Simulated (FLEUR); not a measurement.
**FePt (Tetraferroplatinum): cost and accuracy of the basis cutoff**

Aim: see how far the moments and order energies of FePt (Tetraferroplatinum) move with the basis cutoff, and what each rung costs.

Main program and level: FLEUR MaX-R8.1; PBE; all-electron FLAPW, Dirac cores, scalar-relativistic bands.

## (1) Set-up

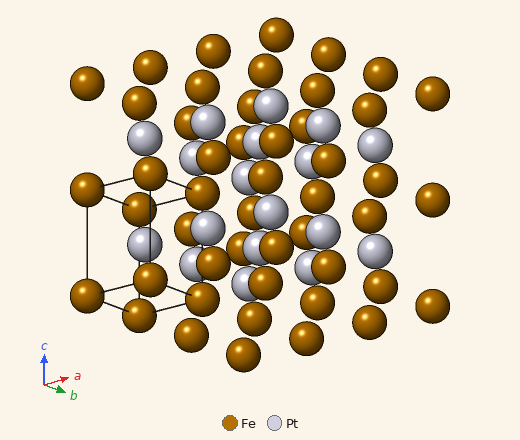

The cell as given, from a free direction (iron orange, platinum light grey). 3×3×2 cells are drawn. Some periodic images of atoms are drawn too.

As a file:

```xyz
2
Lattice="2.7235 0.0000 0.0000 0.0000 2.7235 0.0000 0.0000 0.0000 3.7200" Properties=species:S:1:pos:R:3 pbc="T T T"
Fe    0.0000    0.0000    0.0000
Pt    1.3618    1.3618    1.8600
```

## (2) Rung 1 (Kmax 2.16 1/bohr), start ferro +

The ladder starts at a small basis and climbs, to see from where on the results stand still.

inpgen writes inp.xml from crystal.txt; cutoffs, mixing, functional, smearing and local orbitals are then set in the file. The k list default-1 (kpts.xml, not shown) is a Γ-centred 10×10×10 mesh; where the ranks do not divide the number of points, some are split in two of half the weight.

Input file inp.xml:

```
<?xml version="1.0" encoding="UTF-8" standalone="no"?>
<fleurInput fleurInputVersion="0.39">
   <comment>
      FePt
   </comment>
   <calculationSetup>
      <cutoffs Kmax="2.16" Gmax="6.5" GmaxXC="6.5" numbands="0"/>
      <scfLoop itmax="120" minDistance="0.00002" maxIterBroyd="15" imix="Anderson" alpha="0.05" precondParam="0.0" spinf="2.0" sdNocoIR="T"/>
      <coreElectrons ctail="T" frcor="F" kcrel="0" coretail_lmax="0"/>
      <xcFunctional name="pbe" relativisticCorrections="F"/>
      <magnetism jspins="2"/>
      <soc l_soc="F" theta="0.0" phi="0.0" spav="F"/>
      <expertModes spex="0" secvar="F"/>
      <geometryOptimization l_f="F" forcealpha="1.0" forcemix="BFGS" epsdisp="0.00001" epsforce="0.00001"/>
      <ldaU l_linMix="F" mixParam="0.05" spinf="1.0"/>
   </calculationSetup>
   <cell>
      <bzIntegration valenceElectrons="32.0" mode="hist" fermiSmearingEnergy="0.00183747">
         <kPointListSelection listName="default-1"/>
         <xi:include xmlns:xi="http://www.w3.org/2001/XInclude" href="kpts.xml"> </xi:include>
      </bzIntegration>
      <xi:include xmlns:xi="http://www.w3.org/2001/XInclude" href="sym.xml"> </xi:include>
      <bulkLattice scale="1.0">
         <bravaisMatrix>
            <row-1>    5.1466691003480998     0.0000000000000000     0.0000000000000000</row-1>
            <row-2>    0.0000000000000000     5.1466691003480998     0.0000000000000000</row-2>
            <row-3>    0.0000000000000000     0.0000000000000000     7.0297811835120001</row-3>
         </bravaisMatrix>
      </bulkLattice>
   </cell>
   <atomSpecies>
      <species name="Iron (Fe) 2.800" element="Fe" atomicNumber="26">
         <mtSphere radius="2.47" gridPoints="817" logIncrement="0.015"/>
         <atomicCutoffs lmax="10" lnonsphr="8"/>
         <electronConfig flipSpins="F">
            <coreConfig>(1s1/2) (2s1/2) (2p1/2) (2p3/2)</coreConfig>
            <valenceConfig>(3s1/2) (3p1/2) (3p3/2) (4s1/2) (3d3/2) (3d5/2)</valenceConfig>
            <stateOccupation state="(3d3/2)" spinUp="1.4" spinDown="1.0"/>
            <stateOccupation state="(3d5/2)" spinUp="3.0" spinDown="0.6"/>
         </electronConfig>
         <energyParameters s="4" p="4" d="3" f="4"/>
         <lo type="SCLO" l="0" n="3" eDeriv="0"/>
         <lo type="SCLO" l="1" n="3" eDeriv="0"/>
      </species>
      <species name="Platinum (Pt)" element="Pt" atomicNumber="78">
         <mtSphere radius="2.47" gridPoints="817" logIncrement="0.016"/>
         <atomicCutoffs lmax="10" lnonsphr="8"/>
         <electronConfig flipSpins="F">
            <coreConfig>(1s1/2) (2s1/2) (2p1/2) (2p3/2) (3s1/2) (3p1/2) (3p3/2) (4s1/2) (3d3/2) (3d5/2) (4p1/2) (4p3/2) (5s1/2) (4d3/2) (4d5/2) (4f5/2) (4f7/2)</coreConfig>
            <valenceConfig>(5p1/2) (5p3/2) (6s1/2) (5d3/2) (5d5/2)</valenceConfig>
            <stateOccupation state="(6s1/2)" spinUp="0.500000" spinDown="0.500000"/>
            <stateOccupation state="(5d3/2)" spinUp="1.800000" spinDown="1.800000"/>
            <stateOccupation state="(5d5/2)" spinUp="2.700000" spinDown="2.700000"/>
         </electronConfig>
         <energyParameters s="6" p="6" d="5" f="5"/>
         <lo type="SCLO" l="1" n="5" eDeriv="0"/>
      </species>
   </atomSpecies>
   <atomGroups>
      <atomGroup species="Iron (Fe) 2.800">
         <relPos label="                   1">.0000000000 .0000000000 .0000000000</relPos>
         <force calculate="T" relaxXYZ="TTT"/>
      </atomGroup>
      <atomGroup species="Platinum (Pt)">
         <relPos label="                   2">1.000/2.000 1.000/2.000 1.000/2.000</relPos>
         <force calculate="T" relaxXYZ="TTT"/>
      </atomGroup>
   </atomGroups>
   <output dos="F" band="F" slice="F">
      <bandDOS minEnergy="-.5*Htr" maxEnergy="0.5*Htr" sigma="0.015" storeEVData="T"/>
      <plotting iplot="0" polar="F">
         <plot TwoD="T" vec1="  1.0  0.0  0.0" vec2="  0.0  1.0  0.0" vec3="  0.0  0.0  1.0" zero="  0.0  0.0  0.0" file="plot"/>
      </plotting>
      <moessbauerParams electricFieldGradient="F" isomerShift="F" coreHyperfine="F" valenceHyperfine="F"/>
   </output>
</fleurInput>
```

Input file crystal.txt:

```
FePt
&input film=F cartesian=F /
2.72350000000  0.00000000000  0.00000000000
0.00000000000  2.72350000000  0.00000000000
0.00000000000  0.00000000000  3.72000000000
1.8897261246
1.0 1.0 1.0

2
26 0.00000000000  0.00000000000  0.00000000000 : 2.800
78 0.50000000000  0.50000000000  0.50000000000

&kpt div1=10 div2=10 div3=10 gamma=T /
```

Launch:

```bash
$ OMP_NUM_THREADS=1 inpgen -f crystal.txt > inpgen.log  # inp.xml is then edited as shown
$ OMP_NUM_THREADS=1 mpirun -n 4 fleur_MPI > fleur.log
```

The log of the run:

```text
Welcome to FLEUR        (www.flapw.de)
      MaX-Release 8.1          (www.max-centre.eu)

 ========== k-point set info ==========
 Selected k-point list: default-1
 k-point list type: mesh
 0 x 0 x 0
 Number of k points: 128

 ------------Calculation Setup---------------------------
 Number of MPI-tasks      :            4
 Number of PE/node        :            4
 Number of OMP-threads    :            1
 k-points in parallel     :            4
 pe's per k-point         :            1
 No of k-point loops      :           32
 Eigenvalue solver        :       lapack
 Number of basis functions:           56
 Approximate size of matrices (H+S) per k-point:         0.000 GB
 --------------------------------------------------------
 Iteration:     1   Distance:      57.03747586 me/bohr^3
 Iteration:     2   Distance:      42.36968041 me/bohr^3
 Iteration:     3   Distance:      34.95764417 me/bohr^3
 Iteration:     4   Distance:      14.36800339 me/bohr^3
 Iteration:     5   Distance:      11.16031261 me/bohr^3
 Iteration:     6   Distance:      10.14608540 me/bohr^3
 Iteration:     7   Distance:       5.05122161 me/bohr^3
 Iteration:     8   Distance:       4.11371700 me/bohr^3
 Iteration:     9   Distance:       1.20964842 me/bohr^3
 Iteration:    10   Distance:       1.24567802 me/bohr^3
 Iteration:    11   Distance:       0.51276375 me/bohr^3
 Iteration:    12   Distance:       0.64550924 me/bohr^3
 Iteration:    13   Distance:       0.31953921 me/bohr^3
 Iteration:    14   Distance:       0.13561750 me/bohr^3
 Iteration:    15   Distance:       0.03632025 me/bohr^3
 Iteration:    16   Distance:       0.03270554 me/bohr^3
 Iteration:    17   Distance:       0.02642932 me/bohr^3
 Iteration:    18   Distance:       0.01262709 me/bohr^3
 Iteration:    19   Distance:       0.00721170 me/bohr^3
 Iteration:    20   Distance:       0.00249534 me/bohr^3
 Iteration:    21   Distance:       0.00213810 me/bohr^3
 Iteration:    22   Distance:       0.00069857 me/bohr^3
 Iteration:    23   Distance:       0.00060761 me/bohr^3
 Iteration:    24   Distance:       0.00034778 me/bohr^3
 Iteration:    25   Distance:       0.00008633 me/bohr^3
 Iteration:    26   Distance:       0.00005728 me/bohr^3
 Iteration:    27   Distance:       0.00003108 me/bohr^3
 Iteration:    28   Distance:       0.00000953 me/bohr^3

 ********************************************************************
 Run finished successfully
 Stop message:
   all done
 ********************************************************************

--- out.xml (last complete iteration) ---
<iteration numberForCurrentRun="   28" overallNumber="   28">
         [... left out ...]
         <bandgap value="0.0019733747" units="eV"/>
         <sumValenceSingleParticleEnergies value="-22.7403710427" units="Htr"/>
         <FermiEnergy value="0.3240000552" units="Htr"/>
         <valenceDensity>
            <mtCharges spin="1">
               <mtCharge atomType="1" total="8.7957672" s="1.2062377" p="3.1950957" d="4.3000853" f="0.0533229"/>
               <mtCharge atomType="2" total="7.0836663" s="0.2722060" p="3.1511688" d="3.5746701" f="0.0508267"/>
            </mtCharges>
            <mtCharges spin="2">
               <mtCharge atomType="1" total="6.2391241" s="1.1968130" p="3.1900157" d="1.7761667" f="0.0428002"/>
               <mtCharge atomType="2" total="6.8634683" s="0.2886243" p="3.1806902" d="3.3418261" f="0.0302507"/>
            </mtCharges>
            <spinDependentCharge spin="1" total="17.4225759" interstitial="1.5431424" mtSpheres="15.8794335"/>
            <spinDependentCharge spin="2" total="14.5774241" interstitial="1.4748317" mtSpheres="13.1025924"/>
            <totalCharge value="32.0000000000"/>
         </valenceDensity>
         [... left out ...]
         <magneticMomentsInMTSpheres units="muBohr">
            <globalMagMoment atomType="1" vec="0.00000   0.00000   2.55664"/>
            <localMagMoment atomType="1" vec="0.00000   0.00000   2.55664"/>
            <globalMagMoment atomType="2" vec="0.00000   0.00000   0.22020"/>
            <localMagMoment atomType="2" vec="0.00000   0.00000   0.22020"/>
         </magneticMomentsInMTSpheres>
         [... left out ...]
         <totalEnergy value="   -19718.7887705133" units="Htr">
            <sumOfEigenvalues value="   -12085.5945873427">
               <coreElectrons value="-12062.8542163000"/>
               <valenceElectrons value="-22.7403710427"/>
            </sumOfEigenvalues>
            <densityCoulombPotentialIntegral value="-33945.5300467442"/>
            <densityEffectivePotentialIntegral value="-34485.1659251534"/>
            <chargeDenXCDenIntegral value="-412.8129679366"/>
            <FockExchangeEnergyValence value="0.0000000000"/>
            <FockExchangeEnergyCore value="0.0000000000"/>
         [... left out ...]
            <tkbTimesEntropy value="0.0008247256"/>
            <freeEnergy value="-19718.7895952389"/>
            <extrapolationTo0K value="-19718.7891828761"/>
         </totalEnergy>
         <densityConvergence units="me/bohr^3">
            <chargeDensity spin="1" distance="0.0000041325"/>
            <chargeDensity spin="2" distance="0.0000063831"/>
            <overallChargeDensity distance="0.0000049782"/>
            <spinDensity distance="0.0000095321"/>
         </densityConvergence>
      </iteration>
```

Wall time 16 s (4 MPI ranks of Arm Neoverse V2, shared host); peak memory 0.24 GiB; 64 s of CPU time.

Spin moment in the muffin-tin sphere by atom:

| atom | spin moment in the muffin-tin sphere (μB) |
| --- | --- |
| Fe1 | 2.56 |
| Pt2 | 0.22 |

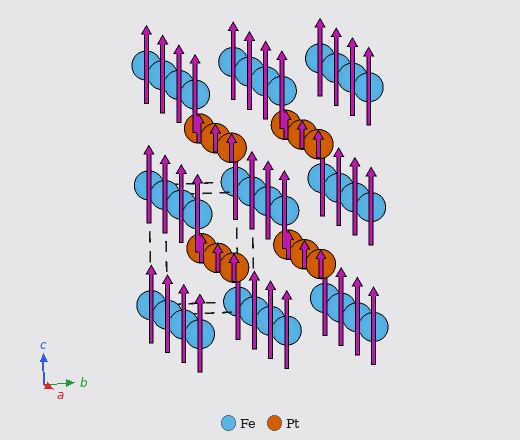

Spin moment in the muffin-tin sphere as arrows, the longest 2.56 μB. Up and down stand for the sign. Arrows give size and sign along the axis of quantisation, drawn up and down the page. Each arrow also spans its atom, so small moments look longer than they are. 3×2×2 cells are drawn. Some periodic images of atoms are drawn too.

Read from the output:

```yaml
free_energy: -536575.6000 eV
program_s_band_gap_on_this_mesh_in_a_metal_only_a_level_spacing: 0.001973 eV
net_moment: 2.845 μB
final_state: ferromagnetic
```

After 28 cycles the largest moment stands at 2.56 μB.

## (3) Rung 1 (Kmax 2.16 1/bohr), start antiferro q=(0,1/2,0) +-

The second start gives the energy difference between the two end states, the quantity that is followed up the ladder. Its q is in fractions of the primitive cell's reciprocal vectors.

The k list default-1 (kpts.xml, not shown) is a Γ-centred 10×5×10 mesh.

Edit inp.xml of step 2 so:

```diff
@@ -17,3 +17,3 @@
    <cell>
-      <bzIntegration valenceElectrons="32.0" mode="hist" fermiSmearingEnergy="0.00183747">
+      <bzIntegration valenceElectrons="64.0" mode="hist" fermiSmearingEnergy="0.00183747">
          <kPointListSelection listName="default-1"/>
@@ -25,3 +25,3 @@
             <row-1>    5.1466691003480998     0.0000000000000000     0.0000000000000000</row-1>
-            <row-2>    0.0000000000000000     5.1466691003480998     0.0000000000000000</row-2>
+            <row-2>    0.0000000000000000    10.2933382006961995     0.0000000000000000</row-2>
             <row-3>    0.0000000000000000     0.0000000000000000     7.0297811835120001</row-3>
@@ -39,2 +39,15 @@
             <stateOccupation state="(3d5/2)" spinUp="3.0" spinDown="0.6"/>
+         </electronConfig>
+         <energyParameters s="4" p="4" d="3" f="4"/>
+         <lo type="SCLO" l="0" n="3" eDeriv="0"/>
+         <lo type="SCLO" l="1" n="3" eDeriv="0"/>
+      </species>
+      <species name="Iron (Fe) -2.800" element="Fe" atomicNumber="26">
+         <mtSphere radius="2.47" gridPoints="817" logIncrement="0.015"/>
+         <atomicCutoffs lmax="10" lnonsphr="8"/>
+         <electronConfig flipSpins="F">
+            <coreConfig>(1s1/2) (2s1/2) (2p1/2) (2p3/2)</coreConfig>
+            <valenceConfig>(3s1/2) (3p1/2) (3p3/2) (4s1/2) (3d3/2) (3d5/2)</valenceConfig>
+            <stateOccupation state="(3d3/2)" spinUp="1.0" spinDown="1.4"/>
+            <stateOccupation state="(3d5/2)" spinUp="0.6" spinDown="3.0"/>
          </electronConfig>
@@ -63,4 +76,9 @@
       </atomGroup>
+      <atomGroup species="Iron (Fe) -2.800">
+         <relPos label="                   2">.0000000000 1.000/2.000 .0000000000</relPos>
+         <force calculate="T" relaxXYZ="TTT"/>
+      </atomGroup>
       <atomGroup species="Platinum (Pt)">
-         <relPos label="                   2">1.000/2.000 1.000/2.000 1.000/2.000</relPos>
+         <relPos label="                   3">1.000/2.000 1.000/4.000 1.000/2.000</relPos>
+         <relPos label="                   4">1.000/2.000 -1.000/4.000 1.000/2.000</relPos>
          <force calculate="T" relaxXYZ="TTT"/>
```

Input file crystal.txt:

```
FePt
&input film=F cartesian=F /
2.72350000000  0.00000000000  0.00000000000
0.00000000000  5.44700000000  0.00000000000
0.00000000000  0.00000000000  3.72000000000
1.8897261246
1.0 1.0 1.0

4
26 0.00000000000  0.00000000000  0.00000000000 : 2.800
26 0.00000000000  0.50000000000  0.00000000000 : -2.800
78 0.50000000000  0.25000000000  0.50000000000
78 0.50000000000  0.75000000000  0.50000000000

&kpt div1=10 div2=5 div3=10 gamma=T /
```

The log of the run:

```text
[banner, memory and clock lines left out]
Welcome to FLEUR        (www.flapw.de)
      MaX-Release 8.1          (www.max-centre.eu)

 ========== k-point set info ==========
 Selected k-point list: default-1
 k-point list type: mesh
 10 x 5 x 10
 Number of k points: 108

 [... set-up left out ...]
 Iteration:     1   Distance:      57.35338028 me/bohr^3
 Iteration:     2   Distance:      42.39490245 me/bohr^3
 Iteration:     3   Distance:      34.89715319 me/bohr^3
 Iteration:     4   Distance:      14.42135764 me/bohr^3
 Iteration:     5   Distance:      11.24606016 me/bohr^3
 Iteration:     6   Distance:      10.25977671 me/bohr^3
 Iteration:     7   Distance:       5.72622642 me/bohr^3
 Iteration:     8   Distance:       4.01569956 me/bohr^3
[... lines left out ...]
[... 14 iterations left out ...]
[... lines left out ...]
 Iteration:    29   Distance:       0.00006035 me/bohr^3
 Iteration:    30   Distance:       0.00005123 me/bohr^3
 Iteration:    31   Distance:       0.00004679 me/bohr^3
 Iteration:    32   Distance:       0.00004370 me/bohr^3
 Iteration:    33   Distance:       0.00002611 me/bohr^3
 Iteration:    34   Distance:       0.00001368 me/bohr^3

 ********************************************************************
 Run finished successfully
 Stop message:
   all done
 ********************************************************************

--- out.xml (last complete iteration) ---
<iteration numberForCurrentRun="   34" overallNumber="   34">
         [... left out ...]
         <bandgap value="0.0026454189" units="eV"/>
         <sumValenceSingleParticleEnergies value="-45.4541869462" units="Htr"/>
         <FermiEnergy value="0.3272377016" units="Htr"/>
         [... left out ...]
         <magneticMomentsInMTSpheres units="muBohr">
            <globalMagMoment atomType="1" vec="0.00000   0.00000   2.51824"/>
            <globalMagMoment atomType="2" vec="0.00000   0.00000  -2.51828"/>
            <globalMagMoment atomType="3" vec="0.00000   0.00000  -0.00003"/>
         </magneticMomentsInMTSpheres>
         [... left out ...]
         <totalEnergy value="   -39437.5791167849" units="Htr">
            <sumOfEigenvalues value="   -24171.0306633901">
               <coreElectrons value="-24125.5764764439"/>
               <valenceElectrons value="-45.4541869462"/>
            </sumOfEigenvalues>
         [... left out ...]
            <freeEnergy value="-39437.5806869732"/>
            <extrapolationTo0K value="-39437.5799018790"/>
         </totalEnergy>
         <densityConvergence units="me/bohr^3">
            <chargeDensity spin="1" distance="0.0000072641"/>
            <chargeDensity spin="2" distance="0.0000079702"/>
            <overallChargeDensity distance="0.0000136847"/>
            <spinDensity distance="0.0000067314"/>
         </densityConvergence>
      </iteration>
```

Run time: 57 s. Hardware: 4 MPI ranks; peak memory 0.37 GiB; 3.8 min of CPU time.

Spin moment in the muffin-tin sphere by atom:

| atom | spin moment in the muffin-tin sphere (μB) |
| --- | --- |
| Fe1 | 2.52 |
| Fe2 | -2.52 |
| Pt3 | 0.00 |
| Pt4 | 0.00 |

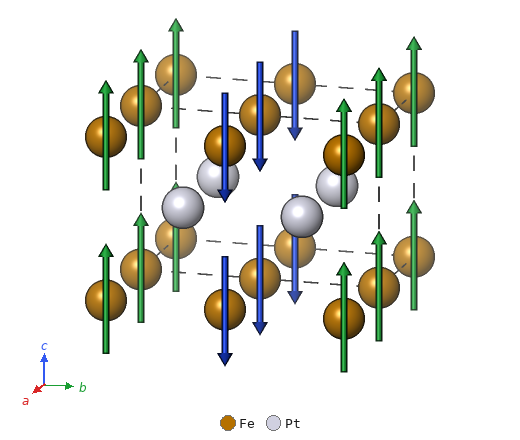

Spin moment in the muffin-tin sphere as arrows, the longest 2.52 μB. Up and down stand for the sign. Arrows give size and sign along the axis of quantisation, drawn up and down the page. The two directions have two colours. 2×1×1 cells are drawn. Some periodic images of atoms are drawn too.

Numbers from this step:

```
free energy                                                       : -1073151.2407 eV
program's band gap on this mesh (in a metal only a level spacing) : 0.002645 eV
net moment                                                        : 0 μB
final state                                                       : antiferromagnetic
```

This start lies -20.4 meV a seeded atom from the first; its largest moment is 2.52 μB.

(Part 1 of 4 ends here.)

[Logs and program files are shortened in this print: banners, set-up blocks, solver, clock and traceback lines can be left out without a mark of their own.]

[Logs are printed without paths, hosts, clocks, repeated set-up lines and the standing remarks that a program may print on its own settings, such as how far it seeks lower states.]

[Hosts, paths, dates, database ids (printed as entryN), source tags and the programs' standing remarks are cut or masked in the printed files.]

[Where a cell is said to come from a database of computed structures, the database is the Materials Project.]
